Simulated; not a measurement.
# A series of single points on Hf2NO2

System: Hf2NO2 (slab, 5 atoms in the cell).
Method: DFT PBE+D3(BJ), scalar-relativistic, plane waves, PAW, PAW set soft_1, no spin polarisation.

The 7 runs differ only in the geometry, by a shift of atoms along one path in a fixed cell. The shift s is measured from run 4: O5 moves along the Cartesian direction (0.00, 0.00, −1.00), and Hf1, Hf2 and O4 with it in fixed proportion.

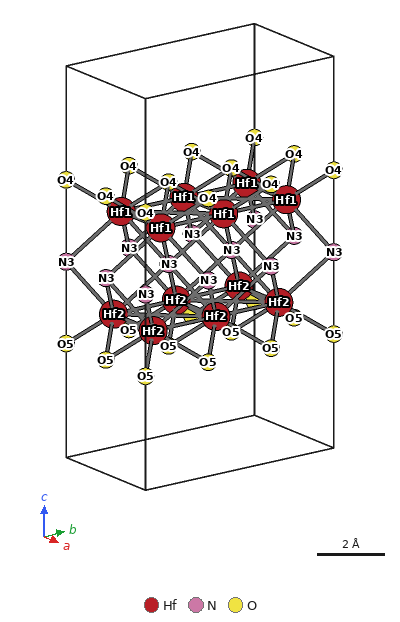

Figure 1. The structure of run 4 (ball-and-stick view of the 2 × 3 repeat of the cell, with the vacuum cut short, seen slightly off an axis; atoms are numbered from 1 in the order of the input). An atom can appear more than once, as a periodic image.

### Input of run 4
```yaml
crystal:
  lattice:
    - [3.129, 0.0, 0.0]
    - [-1.5645, 2.7097934885, 0.0]
    - [0.0, 0.0, 34.0]
  atoms:
    - { symbol: Hf, position: [0.3333333333, 0.6666666667, 0.5418264164] }
    - { symbol: Hf, position: [0.6666666667, 0.3333333333, 0.4581735836] }
    - { symbol: "N", position: [0.0, 0.0, 0.5] }
    - { symbol: O, position: [0.0, 0.0, 0.5740147059] }
    - { symbol: O, position: [0.0, 0.0, 0.4259852941] }
  periodic: [true, true, false]
basis:
  ecutwfc: 420
kpoints:
  mp_grid: { grid: [15, 15, 1] }
hamiltonian:
  xc: pbe
  pseudopotentials: { kind: paw, paw: { folder: soft_1 } }
  dispersion: d3bj
scf:
  occupations: { method: gaussian, width: 0.1 }
output:
  forces: true
  stress: true
  eigenvalues: true
```

Command:
```bash
dft run input.yaml --threads 1 --pin off --max-ram 3072MiB --backend cpu --events-out ev --progress --plain --runs-dir out
```

Lattice vectors (Å) and fractional positions of run 4:
```
   3.129000    0.000000    0.000000
  -1.564500    2.709793    0.000000
   0.000000    0.000000   34.000000
Hf  0.333333  0.666667  0.541826
Hf  0.666667  0.333333  0.458174
N   0.000000  0.000000  0.500000
O   0.000000  0.000000  0.574015
O   0.000000  0.000000  0.425985
```

Run 5 differs from it as follows:
```diff
-    - { symbol: Hf, position: [0.3333333333, 0.6666666667, 0.5418264164] }
-    - { symbol: Hf, position: [0.6666666667, 0.3333333333, 0.4581735836] }
+    - { symbol: Hf, position: [0.3333333333, 0.6666666667, 0.5425494242] }
+    - { symbol: Hf, position: [0.6666666667, 0.3333333333, 0.4574505758] }
-    - { symbol: O, position: [0.0, 0.0, 0.5740147059] }
-    - { symbol: O, position: [0.0, 0.0, 0.4259852941] }
+    - { symbol: O, position: [0.0, 0.0, 0.5752941176] }
+    - { symbol: O, position: [0.0, 0.0, 0.4247058824] }
```

### Results, with one run withheld

| run | shift s of O5 (Å) | free energy per atom, from the lowest run given (meV) | force along the path (eV/Å) |
| --- | --- | --- | --- |
| 1 | −0.1310 | 45.44 | 3.614 |
| 2 | −0.0875 | 19.72 | 2.317 |
| 3 | −0.0440 | 4.85 | 1.118 |
| 4 | 0.0000 | 0.00 | −0.002 |
| 5 | 0.0435 | ? | ? |
| 6 | 0.0870 | 17.65 | −1.977 |
| 7 | 0.1305 | 38.73 | −2.858 |

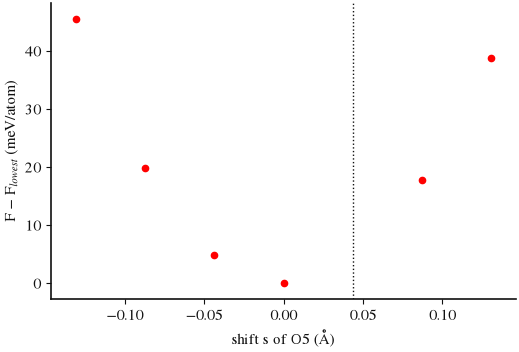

Figure 2. Free energy per atom of the runs given; the dotted line marks run 5.

Estimate the energy of run 5 from the others.

A cubic polynomial in the coordinate, fitted to the 6 runs given, misses them by at most 0.04 meV per atom. With x = s + 0.0075, it reads F = 0.10656 − 36.787 x + 2494.2 x² − 1450.9 x³ (meV per atom). At run 5 it gives 4.53 meV per atom, and the run itself gives 4.53. The slope of the fit gives a force −dF/ds of −1.032 eV/Å along the path (summed over the atoms that move), and the printed forces give −1.027 eV/Å. The fit has its minimum at s = −0.0001 Å.

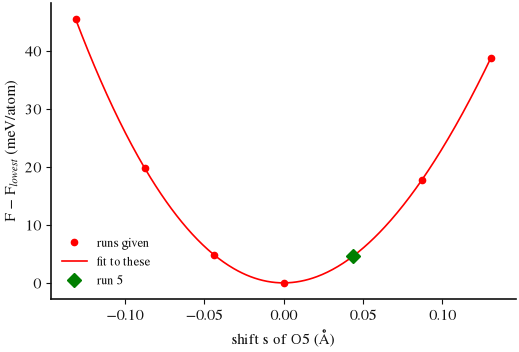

Figure 3. The fit and the withheld run.

### Output, shortened to warnings, some set-up lines, iterations and results (run 5)
```
Basis set: ecut = 420 eV, 5597 PW (Γ), exchange–correlation on 48×48×480 points (8 copies of the dense FFT grid, shifted against one another)
Symmetry: 12 space group operations
k-points: 27 of 225
Initial density: superposition of atomic densities (neutral atoms: chi_scale 0, normalization atom)
[...]
SCF iter   1: F=—  HF=-32976.550031 eV  |F-HF|=—  |Δ(HF+E_count)|=         —  Δρ=8.02e-2  dr2=2.22e1  ethr=3.10e-3  ⟨swp⟩=10.5  Hψ=6556  notcnv=0  defer=5
SCF iter   2: F=—  HF=-32974.558557 eV  |F-HF|=—  |Δ(HF+E_count)|=    1.99e0  Δρ=8.41e-2  dr2=1.84e1  ethr=3.10e-3  ⟨swp⟩=5.9  Hψ=3755  notcnv=0  defer=73
SCF iter   3: F=—  HF=-32970.837060 eV  |F-HF|=—  |Δ(HF+E_count)|=    3.72e0  Δρ=1.11e-2  dr2=5.56e-1  ethr=3.10e-3  ⟨swp⟩=4.7  Hψ=3344  notcnv=0  defer=72
SCF iter   4: F=—  HF=-32970.821723 eV  |F-HF|=—  |Δ(HF+E_count)|=   1.53e-2  Δρ=3.91e-3  dr2=4.11e-2  ethr=8.06e-4  ⟨swp⟩=3.3  Hψ=2606  notcnv=0  defer=71
SCF iter   5: F=—  HF=-32970.771695 eV  |F-HF|=—  |Δ(HF+E_count)|=   5.00e-2  Δρ=2.71e-3  dr2=1.44e-2  ethr=5.96e-5  ⟨swp⟩=3.8  Hψ=3098  notcnv=0  defer=71
SCF iter   6: F=—  HF=-32970.770601 eV  |F-HF|=—  |Δ(HF+E_count)|=   1.09e-3  Δρ=7.21e-4  dr2=2.12e-3  ethr=2.09e-5  ⟨swp⟩=2.8  Hψ=2321  notcnv=0  defer=71
SCF iter   7: F=—  HF=-32970.770754 eV  |F-HF|=—  |Δ(HF+E_count)|=   1.53e-4  Δρ=3.29e-4  dr2=3.44e-4  ethr=3.07e-6  ⟨swp⟩=3.4  Hψ=2304  notcnv=0  defer=71
SCF iter   8: F=—  HF=-32970.770802 eV  |F-HF|=—  |Δ(HF+E_count)|=   4.77e-5  Δρ=1.14e-4  dr2=3.06e-5  ethr=4.99e-7  ⟨swp⟩=3.6  Hψ=2601  notcnv=0  defer=71
SCF iter   9: F=—  HF=-32970.770692 eV  |F-HF|=—  |Δ(HF+E_count)|=   1.10e-4  Δρ=4.46e-5  dr2=4.39e-6  ethr=4.44e-8  ⟨swp⟩=3.7  Hψ=2850  notcnv=0  defer=71
SCF iter  10: F=—  HF=-32970.770691 eV  |F-HF|=—  |Δ(HF+E_count)|=   8.22e-7  Δρ=1.10e-5  dr2=2.10e-7  ethr=6.36e-9  ⟨swp⟩=3.4  Hψ=2505  notcnv=0  defer=71
SCF iter  11: F=-32970.770692 eV  HF=-32970.770691 eV  |F-HF|=3.00e-7  |Δ(HF+E_count)|=   5.84e-7  Δρ=3.24e-6  dr2=1.47e-8  ethr=1.45e-10  ⟨swp⟩=22.9  Hψ=8770  notcnv=0
SCF 1 converged in 11 iterations: F = -32970.770692 eV  dr2 = 1.47e-8
SCF converged after 11 iterations
Free energy (F): -32970.770692 eV
Harris-Foulkes:  -32970.770691 eV  (|F-HF|=3.00e-7)
Internal energy: -32970.757431 eV  (E = F + TS)
E sigma→0 (E₀):  -32970.764061 eV
Entropy (-TS):   -0.013261 eV (-2.652 meV/atom)
Fermi energy:    -6.287214 eV
--- Per-component energies (eV) ---
  E_band       = -1572.376315
  E_kinetic    = 1277.959062
  E_local      = -345576.913236  (includes V_loc(G=0)·N_el)
  E_nonlocal   = 263.047344
  E_hartree    = 171730.188639
  E_xc         = -735.633629
  E_vxc        = -767.756584  (∫ρ·V_xc dr)
  E_paw        = -15850.183434  (= ΣΔE_a)
  E_vpaw       = -229.085148  (= ΣTr[D̂ρ^β])
  E_aug_tail   = 0.002492  (compensation charges beyond the density's cutoff)
  E_ewald      = 155921.751376
  E_disp       = -0.976044  (pairwise vdW)
  E_smearing   = -0.013261  (= −TS)
  E_closure    = -0.000000  (closes the sum)
  Σ components = -32970.770692   (vs F -32970.770692, Δ=0.00e0)
--- Forces (eV/Å), atoms counted from 1 ---
  atom   1  Hf     0.00000000     0.00000000    -0.12494650
  atom   2  Hf     0.00000000    -0.00000000     0.12494650
  atom   3  N      0.00000000    -0.00000000     0.00000000
  atom   4  O     -0.00000000     0.00000000    -0.44297208
  atom   5  O      0.00000000    -0.00000000     0.44297208
  max |Σ_I F_I| component: 7.63e-28 eV/Å
--- 2D stress c σ (N/m, compression-positive) ---
       -0.888723       0.000000       0.000000
        0.000000      -0.888723       0.000000
        0.000000       0.000000       0.000000
  P = ½ c Tr σ = -0.8887 N/m
```

Notes: Spin–orbit coupling is left out, which matters for Hf. The cell holds an odd number of electrons but the run has no spin polarisation, so a band is left half filled.

Run times: 7 timed runs behind this (PBE+D3(BJ) single point; inputs of 5 atoms) took 19 to 22 s of wall time each (median 20 s), on one thread of Intel Xeon Platinum 8488C (Sapphire Rapids). The hosts were shared, so the times are rough. The program was a development build.
